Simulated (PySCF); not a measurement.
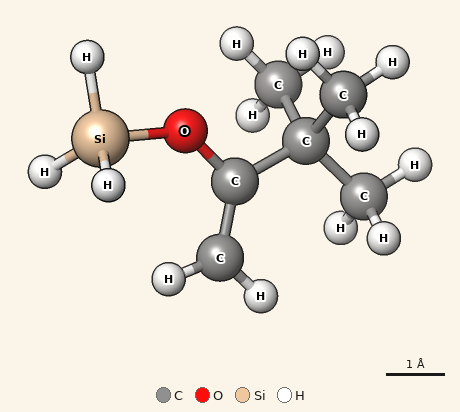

This is the input geometry for a relaxation of C6H14OSi. The picture is a ball-and-stick view, seen at a tilt.

The start comes from GFN2-xTB. Its atoms were then displaced at random by about 0.01 Å.

The calculation used PBE0-D3(BJ)/def2-SVP geometry optimisation, gas phase in PySCF 2.14.0, density-fitted response routines.

```xyz
22

C     0.8138   -1.7813   -0.3412
C     0.4884   -0.5079   -0.0383
O     1.3959    0.3644    0.4325
Si    3.0385    0.2939    0.7470
C    -0.8803    0.1358   -0.1632
C    -0.7564    1.3765   -1.0648
C    -1.3043    0.5815    1.2510
C    -1.9067   -0.8044   -0.7372
H     1.7949   -2.1197   -0.2056
H     0.0614   -2.4472   -0.7109
H     3.7586   -0.0191   -0.4528
H     3.2151    1.6552    1.2268
H     3.2776   -0.7033    1.7629
H    -0.0331    2.0682   -0.6575
H    -0.4456    1.0616   -2.0611
H    -1.7105    1.8970   -1.1277
H    -0.5766    1.2699    1.6785
H    -1.4221   -0.2751    1.9102
H    -2.2745    1.0878    1.2053
H    -2.0773   -1.6726   -0.0882
H    -2.8945   -0.2955   -0.8162
H    -1.6273   -1.1615   -1.7359
```

> Predict the outcome.

After 6 geometry steps the energy has fallen by 0.229 eV. The largest move after the best rigid fit is that of H12, 0.31 Å. Largest moves by element: H 0.31 Å, O 0.11 Å, C 0.10 Å, Si 0.07 Å. Near-neighbour distances that change, for instance: Si4–H11 1.434 → 1.493 Å, Si4–H13 1.443 → 1.493 Å, C1–H9 1.047 → 1.093 Å, Si4–H12 1.454 → 1.486 Å. Among the angles between lasting bonds that change: C2–O3–Si4 134.5° → 127.5°, O3–Si4–H12 98.1° → 104.9°, H11–Si4–H12 114.8° → 110.6°.

The structure at the end:

```xyz
22

C     0.8490   -1.6866   -0.3615
C     0.4962   -0.4366   -0.0325
O     1.3792    0.4691    0.4653
Si    3.0126    0.2374    0.7781
C    -0.8936    0.1622   -0.1528
C    -0.8169    1.3767   -1.0891
C    -1.3453    0.6181    1.2418
C    -1.8972   -0.8443   -0.7078
H     1.8759   -2.0422   -0.2441
H     0.1223   -2.3925   -0.7582
H     3.7435   -0.1247   -0.4720
H     3.4895    1.5435    1.3035
H     3.2066   -0.8398    1.7935
H    -0.0926    2.1142   -0.7161
H    -0.5089    1.0733   -2.1017
H    -1.8019    1.8638   -1.1616
H    -0.6295    1.3327    1.6715
H    -1.4293   -0.2396    1.9271
H    -2.3301    1.1071    1.1818
H    -1.9883   -1.7275   -0.0575
H    -2.8909   -0.3762   -0.7779
H    -1.6155   -1.1836   -1.7163
```

After the run, drawn alike:

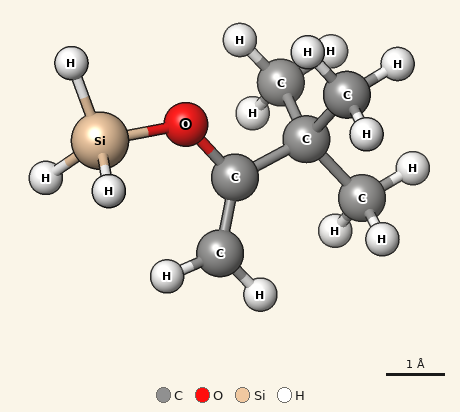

Time and hardware: the PBE0-D3(BJ)/def2-SVP geometry optimisation behind this (22 atoms in its input) took 3.4 min (wall time) on one thread of Arm Neoverse N1, with a peak memory of 0.76 GiB. The host was shared with other jobs, which can slow a run.
